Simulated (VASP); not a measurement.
## 2H-MoS2 3 layers, 2H (AA') in VASP

Wanted: how 2H-MoS2 3 layers, 2H (AA') relaxes, and what it costs to take an electron out.

Calculated with VASP 6.6.1; LDA, no spin polarisation; plane waves and PAW (S, Mo).

## 1. Set-up

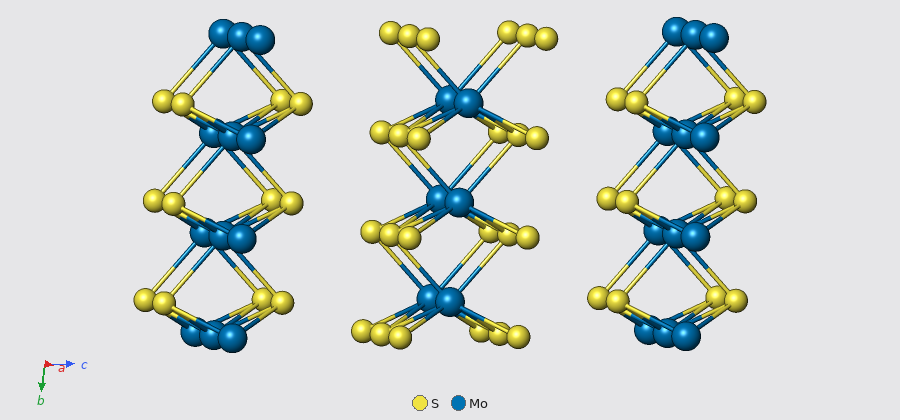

Start, viewed from the side, with the c axis across the page; sulfur yellow, molybdenum blue. 2×3×1 cells are drawn. Bonds to atoms that aren't drawn are left out. Some periodic images of atoms are drawn too.

The cell holds 9 atoms: 6 S and 3 Mo. Cell: a = 3.180 Å, b = 3.180 Å, c = 33.788 Å, α = 90.0°, β = 90.0°, γ = 120.0°. Vacuum lies along c.

Coordinates:

```cif
data_structure
_symmetry_space_group_name_H-M 'P 1'
_symmetry_Int_Tables_number 1
_cell_length_a 3.1800
_cell_length_b 3.1800
_cell_length_c 33.7878
_cell_angle_alpha 90.000
_cell_angle_beta 90.000
_cell_angle_gamma 120.000
_cell_volume 295.90
loop_
_atom_site_label
_atom_site_type_symbol
_atom_site_fract_x
_atom_site_fract_y
_atom_site_fract_z
_atom_site_occupancy
S1 S 0.33333 0.66667 0.26637 1
S2 S 0.33333 0.66667 0.36293 1
S3 S 0.00000 0.00000 0.45172 1
S4 S 0.00000 0.00000 0.54828 1
S5 S 0.33333 0.66667 0.63707 1
S6 S 0.33333 0.66667 0.73363 1
Mo7 Mo 0.00000 0.00000 0.31465 1
Mo8 Mo 0.33333 0.66667 0.50000 1
Mo9 Mo 0.00000 0.00000 0.68535 1
```

## 2. Relaxing the slab

The sheet's cell relaxes in its plane with the atoms, while the vacuum is kept.

INCAR

```
SYSTEM = MoS2
PREC = Normal
ENCUT = 400
EDIFF = 1E-05
NELM = 120
ISMEAR = -1
SIGMA = 0.05
LREAL = .FALSE.
ALGO = Fast
GGA = CA
NBANDS = 36
LASPH = .TRUE.
LORBIT = 11
LWAVE = .FALSE.
LCHARG = .FALSE.
KPAR = 4
IBRION = 2
NSW = 40
ISIF = 3
EDIFFG = -0.02
POTIM = 0.4
IDIPOL = 3
LDIPOL = .TRUE.
DIPOL = 0.5 0.5 0.5
LATTICE_CONSTRAINTS = .TRUE. .TRUE. .FALSE.
```

POSCAR

```
MoS2
1.0
    3.1800000000      0.0000000000      0.0000000000
   -1.5900000000      2.7539607840      0.0000000000
    0.0000000000      0.0000000000     33.7877932140
S Mo
6 3
Direct
    0.3333333333      0.6666666667      0.2663683876
    0.3333333333      0.6666666667      0.3629298208
    0.0000000000      0.0000000000      0.4517192834
    0.0000000000      0.0000000000      0.5482807166
    0.3333333333      0.6666666667      0.6370701792
    0.3333333333      0.6666666667      0.7336316124
    0.0000000000      0.0000000000      0.3146491042
    0.3333333333      0.6666666667      0.5000000000
    0.0000000000      0.0000000000      0.6853508958
```

KPOINTS

```
Automatic mesh
0
Gamma
12 12 1
0 0 0
```

PAW data sets: S and Mo (LDA family, release 64).

Launch:

```console
> mpirun -np 4 vasp_std
```

Log:

```text
[banner, memory and clock lines left out]
running    4 mpi-ranks, on    1 nodes
 distrk:  each k-point on    1 cores,    4 groups
 distr:  one band on    1 cores,    1 groups

 POSCAR found type information on POSCAR S Mo
 POSCAR found :  2 types and       9 ions
 LDA part: xc-table for (Slater(with rela. corr.)+CA(PZ))
 , standard interpolation
 POSCAR, INCAR and KPOINTS ok, starting setup
 FFT: planning ... GRIDC
 FFT: planning ... GRID_SOFT
 FFT: planning ... GRID
 WAVECAR not read
 entering main loop
       N       E                     dE             d eps       ncg     rms          rms(c)
DAV:   1     0.314370466631E+03    0.31437E+03   -0.19079E+04  1376   0.100E+03
DAV:   2    -0.417765260149E+02   -0.35615E+03   -0.34468E+03  1888   0.227E+02
DAV:   3    -0.760307408730E+02   -0.34254E+02   -0.33667E+02  1596   0.760E+01
DAV:   4    -0.775848907050E+02   -0.15541E+01   -0.15464E+01  2072   0.167E+01
DAV:   5    -0.776147698729E+02   -0.29879E-01   -0.29809E-01  1848   0.246E+00    0.387E+01
RMM:   6    -0.740612528821E+02    0.35535E+01   -0.26051E+01  1433   0.166E+01    0.125E+01
RMM:   7    -0.731384011399E+02    0.92285E+00   -0.67124E+00  1389   0.970E+00    0.105E+01
RMM:   8    -0.727444675497E+02    0.39393E+00   -0.22535E+00  1371   0.656E+00    0.209E+00
RMM:   9    -0.727694367551E+02   -0.24969E-01   -0.49287E-01  1496   0.287E+00    0.849E-01
RMM:  10    -0.727639949086E+02    0.54418E-02   -0.83315E-02  1618   0.108E+00    0.397E-01
RMM:  11    -0.727609010320E+02    0.30939E-02   -0.31739E-02  1389   0.707E-01    0.347E-01
RMM:  12    -0.727611680210E+02   -0.26699E-03   -0.59244E-03  1540   0.341E-01    0.141E-01
RMM:  13    -0.727613591681E+02   -0.19115E-03   -0.17254E-03  1803   0.144E-01    0.201E-01
RMM:  14    -0.727614646358E+02   -0.10547E-03   -0.28362E-04  1417   0.612E-02    0.139E-01
RMM:  15    -0.727615401270E+02   -0.75491E-04   -0.26007E-04  1420   0.504E-02    0.103E-01
RMM:  16    -0.727616462085E+02   -0.10608E-03   -0.93977E-05  1335   0.321E-02    0.779E-02
RMM:  17    -0.727618072817E+02   -0.16107E-03   -0.56136E-05  1229   0.258E-02    0.460E-02
RMM:  18    -0.727618822046E+02   -0.74923E-04   -0.77269E-05  1262   0.273E-02    0.258E-02
RMM:  19    -0.727619183230E+02   -0.36118E-04   -0.19768E-05   875   0.186E-02    0.159E-02
RMM:  20    -0.727619496883E+02   -0.31365E-04   -0.98768E-06   862   0.127E-02    0.800E-03
RMM:  21    -0.727619561184E+02   -0.64301E-05   -0.36731E-06   824   0.840E-03
   1 F= -.72761956E+02 E0= -.72761955E+02  d E =-.727620E+02
 curvature:   0.00 expect dE= 0.000E+00 dE for cont linesearch  0.000E+00
 trial: gam= 0.00000 g(F)=  0.622E+00 g(S)=  0.942E+00 ort = 0.000E+00 (trialstep = 0.100E+01)
 search vector abs. value=  0.156E+01
 bond charge predicted
       N       E                     dE             d eps       ncg     rms          rms(c)
DAV:   1    -0.741046356682E+02   -0.13427E+01   -0.82886E+01  1368   0.406E+01    0.194E+01
RMM:   2    -0.733739893147E+02    0.73065E+00   -0.45373E+00  1368   0.109E+01    0.996E+00
RMM:   3    -0.731116912745E+02    0.26230E+00   -0.11304E+00  1368   0.537E+00    0.238E+00
RMM:   4    -0.731012983279E+02    0.10393E-01   -0.33051E-01  1378   0.256E+00    0.267E+00
RMM:   5    -0.730876157959E+02    0.13683E-01   -0.56353E-02  1375   0.122E+00    0.117E+00
RMM:   6    -0.730881628273E+02   -0.54703E-03   -0.18224E-02  1433   0.562E-01    0.238E-01
RMM:   7    -0.730883179340E+02   -0.15511E-03   -0.46954E-03  1407   0.295E-01    0.134E-01
RMM:   8    -0.730883273453E+02   -0.94113E-05   -0.14253E-03  1589   0.147E-01    0.137E-01
RMM:   9    -0.730884253431E+02   -0.97998E-04   -0.35334E-04  1512   0.740E-02    0.295E-01
RMM:  10    -0.730882768838E+02    0.14846E-03   -0.43920E-04  1370   0.760E-02    0.139E-01
RMM:  11    -0.730882845047E+02   -0.76209E-05   -0.12884E-04  1431   0.455E-02    0.512E-02
RMM:  12    -0.730882900024E+02   -0.54977E-05   -0.23734E-05   902   0.218E-02
   2 F= -.73088290E+02 E0= -.73088290E+02  d E =-.326334E+00
[... from here on, the cycles between the ionic steps are left out ...]
   3 F= -.73285562E+02 E0= -.73285562E+02  d E =-.523606E+00
   4 F= -.73285397E+02 E0= -.73285397E+02  d E =-.523441E+00
   5 F= -.73326159E+02 E0= -.73326159E+02  d E =-.407614E-01
   6 F= -.73338713E+02 E0= -.73338713E+02  d E =-.533155E-01
   7 F= -.73338763E+02 E0= -.73338762E+02  d E =-.533651E-01
   8 F= -.73338531E+02 E0= -.73338531E+02  d E =0.231511E-03
   9 F= -.73339424E+02 E0= -.73339424E+02  d E =-.661137E-03
  10 F= -.73339424E+02 E0= -.73339424E+02  d E =-.661692E-03
  11 F= -.73339425E+02 E0= -.73339424E+02  d E =-.661963E-03
  12 F= -.73339538E+02 E0= -.73339538E+02  d E =-.113678E-03
  13 F= -.73339861E+02 E0= -.73339861E+02  d E =-.436774E-03
  14 F= -.73340412E+02 E0= -.73340412E+02  d E =-.987582E-03
  15 F= -.73341217E+02 E0= -.73341216E+02  d E =-.179199E-02
  16 F= -.73341529E+02 E0= -.73341529E+02  d E =-.210479E-02
  17 F= -.73341612E+02 E0= -.73341612E+02  d E =-.218728E-02
  18 F= -.73341637E+02 E0= -.73341637E+02  d E =-.251463E-04
  19 F= -.73341710E+02 E0= -.73341710E+02  d E =-.979559E-04
  20 F= -.73341857E+02 E0= -.73341857E+02  d E =-.245278E-03
  21 F= -.73342145E+02 E0= -.73342144E+02  d E =-.532676E-03
  22 F= -.73342699E+02 E0= -.73342699E+02  d E =-.108711E-02
  23 F= -.73343729E+02 E0= -.73343729E+02  d E =-.211737E-02
  24 F= -.73345460E+02 E0= -.73345459E+02  d E =-.384791E-02
  25 F= -.73347497E+02 E0= -.73347497E+02  d E =-.588542E-02
  26 F= -.73349785E+02 E0= -.73349785E+02  d E =-.228787E-02
  27 F= -.73354283E+02 E0= -.73354282E+02  d E =-.678568E-02
  28 F= -.73355009E+02 E0= -.73355009E+02  d E =-.751216E-02
  29 F= -.73355159E+02 E0= -.73355158E+02  d E =-.766199E-02
  30 F= -.73355161E+02 E0= -.73355161E+02  d E =-.766420E-02
  31 F= -.73355170E+02 E0= -.73355169E+02  d E =-.767242E-02
  32 F= -.73355732E+02 E0= -.73355731E+02  d E =-.562285E-03
  33 F= -.73355827E+02 E0= -.73355826E+02  d E =-.657409E-03
  34 F= -.73355912E+02 E0= -.73355911E+02  d E =-.741950E-03
  35 F= -.73356353E+02 E0= -.73356352E+02  d E =-.441260E-03
  36 F= -.73356361E+02 E0= -.73356359E+02  d E =-.449028E-03
  37 F= -.73356355E+02 E0= -.73356353E+02  d E =-.443021E-03
  38 F= -.73356359E+02 E0= -.73356358E+02  d E =-.447159E-03
  39 F= -.73356358E+02 E0= -.73356357E+02  d E =-.446177E-03
 curvature:  -1.69 expect dE=-0.136E-03 dE for cont linesearch -0.518E-05
 ZBRENT: accuracy reached
 trial: gam= 0.02653 g(F)=  0.802E-04 g(S)=  0.737E-08 ort = 0.200E-03 (trialstep = 0.960E+00)
 search vector abs. value=  0.100E-03
 bond charge predicted
       N       E                     dE             d eps       ncg     rms          rms(c)
DAV:   1    -0.733563886423E+02   -0.31118E-04   -0.39189E-03  1396   0.243E-01    0.507E-02
RMM:   2    -0.733564009249E+02   -0.12283E-04   -0.17732E-04  1341   0.675E-02    0.325E-02
RMM:   3    -0.733564042069E+02   -0.32820E-05   -0.35112E-05   976   0.292E-02
  40 F= -.73356404E+02 E0= -.73356403E+02  d E =-.464175E-04
 trial-energy change:   -0.000046  1 .order   -0.000040   -0.000082    0.000003
 step:   0.9265(harm=  0.9265)  dis= 0.00100  next Energy=   -73.356397 (dE=-0.396E-04)
 reached required accuracy - stopping structural energy minimisation
```

The job ended after 8.8 min (4 MPI ranks of Intel Xeon Platinum 8488C (Sapphire Rapids), shared host; peak memory 1 GiB).

The logs omit lines about the potential files and the build; timing stands in the text.

OUTCAR, selected parts (step 2):

```text
ion  position               nearest neighbor table
   1  0.333  0.667  0.266-   7 2.46   7 2.46   7 2.46
   2  0.333  0.667  0.363-   7 2.46   7 2.46   7 2.46
   3  0.000  0.000  0.452-   8 2.46   8 2.46   8 2.46
   4  0.000  0.000  0.548-   8 2.46   8 2.46   8 2.46
   5  0.333  0.667  0.637-   9 2.46   9 2.46   9 2.46
   6  0.333  0.667  0.734-   9 2.46   9 2.46   9 2.46
   7  0.000  0.000  0.315-   2 2.46   1 2.46   2 2.46   1 2.46   2 2.46   1 2.46
   8  0.333  0.667  0.500-   3 2.46   4 2.46   3 2.46   4 2.46   3 2.46   4 2.46
   9  0.000  0.000  0.685-   5 2.46   6 2.46   5 2.46   6 2.46   5 2.46   6 2.46

  LATTYP: Found a hexagonal cell.
 ALAT       =     3.1800000000
 C/A-ratio  =    10.6250922057

 Subroutine GETGRP returns: Found 12 space group operations
 (whereof 12 operations were pure point group operations)

The static configuration has the point symmetry D_3h.

 Found     19 irreducible k-points:

   k-points           NKPTS =     19   k-points in BZ     NKDIM =     19   number of bands    NBANDS=     36

   dimension x,y,z NGX =    16 NGY =   16 NGZ =  168
   dimension x,y,z NGXF=    32 NGYF=   32 NGZF=  336

   ENCUT  =  400.0 eV  29.40 Ry    5.42 a.u.   5.19  5.19 55.10*2*pi/ulx,y,z

   NELECT =      54.0000    total number of electrons

 k-points in reciprocal lattice and weights: Automatic mesh
   0.00000000  0.00000000  0.00000000       0.007
   0.08333333  0.00000000  0.00000000       0.042
   0.16666667 -0.00000000  0.00000000       0.042
   0.25000000  0.00000000  0.00000000       0.042
   0.33333333  0.00000000  0.00000000       0.042
   0.41666667 -0.00000000  0.00000000       0.042
   0.50000000  0.00000000  0.00000000       0.021
   0.08333333  0.08333333  0.00000000       0.042
   0.16666667  0.08333333  0.00000000       0.083
[...]
0.33333333  0.25000000  0.00000000       0.083
   0.33333333  0.33333333  0.00000000       0.014

 dipolmoment           0.000000      0.000000      0.000000 electrons x Angstroem

 average (electrostatic) potential at core
       1 -91.5235       2 -91.5456       3 -91.5527       4 -91.5527       5 -91.5456
       6 -91.5235       7 -43.2876       8 -43.2920       9 -43.2876

 E-fermi :   1.1978

 k-point     1 :       0.0000    0.0000    0.0000
  band No.  band energies     occupation
    ...
     23      -1.2933      2.00000
     24      -0.9198      2.00000
     25      -0.2942      2.00000
     26       0.4062      2.00000
     27       0.7485      1.99975
     28       3.0625      0.00000
     29       3.0625      0.00000
     30       3.0831      0.00000
     31       3.0831      0.00000
     32       3.1016      0.00000
    ...

 k-point     2 :       0.0833    0.0000    0.0000
  band No.  band energies     occupation
    ...
     23      -1.0817      2.00000
     24      -0.6389      2.00000
     25      -0.2847      2.00000
     26       0.3251      2.00000
     27       0.5669      1.99999
     28       2.9352      0.00000
     29       2.9469      0.00000
     30       2.9576      0.00000
     31       3.0353      0.00000
     32       3.0660      0.00000
    ...

 k-point     3 :       0.1667   -0.0000    0.0000
  band No.  band energies     occupation
    ...
     23      -1.0002      2.00000
     24      -0.6027      2.00000
     25      -0.3764      2.00000
     26      -0.0623      2.00000
     27       0.0083      2.00000
     28       2.4021      0.00000
     29       2.5489      0.00000
     30       2.7367      0.00000
     31       2.8071      0.00000
     32       2.8079      0.00000
    ...

  Total        0.0455204      0.0455204     -0.1446045      0.0000000      0.0000000      0.0000000
  in kB        0.2557344      0.2557344     -0.8123910      0.0000000      0.0000000      0.0000000
  external PRESSURE =      -0.1003074 kB  Pullay stress =       0.0000000 kB

  energy-cutoff  :      400.00
  volume of cell :      285.19
      direct lattice vectors                 reciprocal lattice vectors
     3.121895553 -0.000000000  0.000000000     0.320318211  0.184935806  0.000000000
    -1.560947776  2.703640857  0.000000000     0.000000000  0.369871611  0.000000000
     0.000000000  0.000000000 33.787793214     0.000000000  0.000000000  0.029596488

 POSITION                                       TOTAL-FORCE (eV/Angst)
 -----------------------------------------------------------------------------------
     -0.00000      1.80243      9.28936        -0.000000      0.000000     -0.002624
     -0.00000      1.80243     12.40443        -0.000000     -0.000000     -0.006770
     -1.56095      2.70364     15.33520         0.000000      0.000000     -0.000469
     -1.56095      2.70364     18.45259        -0.000000     -0.000000      0.000469
     -0.00000      1.80243     21.38337        -0.000000     -0.000000      0.006770
     -0.00000      1.80243     24.49843         0.000000      0.000000      0.002624
     -0.00000      0.00000     10.84518         0.000000     -0.000000      0.006361
     -0.00000      1.80243     16.89390         0.000000     -0.000000      0.000000
      0.00000      0.00000     22.94261         0.000000     -0.000000     -0.006361
 -----------------------------------------------------------------------------------
    total drift:                                0.000004     -0.000002     -0.000000

  FREE ENERGIE OF THE ION-ELECTRON SYSTEM (eV)
  ---------------------------------------------------
  free  energy   TOTEN  =       -73.3564042069 eV

  energy  without entropy=      -73.3564018938  energy(sigma->0) =      -73.35640305

 reached required accuracy - stopping structural energy minimisation

 vacuum level on the upper side and lower side of the slab         6.133         6.133

 total charge
# of ion       s       p       d       tot
------------------------------------------
    1        1.363   2.339   0.000   3.702
    2        1.364   2.334   0.000   3.698
    3        1.364   2.334   0.000   3.698
    4        1.364   2.334   0.000   3.698
    5        1.364   2.334   0.000   3.698
    6        1.363   2.339   0.000   3.702
    7        0.437   0.644   4.490   5.570
    8        0.436   0.642   4.490   5.568
    9        0.437   0.644   4.490   5.570
--------------------------------------------------
tot          9.492  15.944  13.470  38.906

[... 3 further parts left out ...]
```

CONTCAR:

```
MoS2
   1.00000000000000
     3.1218955529996681   -0.0000000000000007    0.0000000000000000
    -1.5609477764998341    2.7036408568268389    0.0000000000000000
     0.0000000000000000    0.0000000000000000   33.7877932139999970
  S               Mo
     6     3
Direct
     0.3333333332999970    0.6666666667000030    0.2749325443728588
     0.3333333332999970    0.6666666667000030    0.3671274950388879
     0.0000000000000000    1.0000000000000000    0.4538681334035906
     0.0000000000000000    1.0000000000000000    0.5461318665964097
     0.3333333332999970    0.6666666667000030    0.6328725049611122
     0.3333333332999970    0.6666666667000030    0.7250674556271413
     0.0000000000000000    0.0000000000000000    0.3209793730966927
     0.3333333332999970    0.6666666667000030    0.5000000000000000
     0.0000000000000000    0.0000000000000000    0.6790206269033073
```

This run has no spin polarisation, although Mo can carry a moment. The gap is read on the k-mesh alone, so it is an upper bound where the band edges lie off the mesh. The data set Mo keeps the semicore shell frozen, which is cheaper and a little less accurate. The run keeps the 12 symmetry operations of its start, so it cannot find a distortion of lower symmetry.

(Continued in part 2 of 3.)

[Lines on the potential files, build, host, timing and source positions are cut from VASP's logs without a mark.]

[Logs are printed without paths, hosts, clocks, repeated set-up lines and the standing remarks that a program may print on its own settings, such as how far it seeks lower states.]

[Hosts, paths, dates, database ids (printed as entryN), source tags and the programs' standing remarks are cut or masked in the printed files.]

[Runs that stopped without an error message from VASP are left out.]

[In band tables of VASP the shares of atoms and orbitals are scaled to a sum of 1 inside the atoms' spheres.]
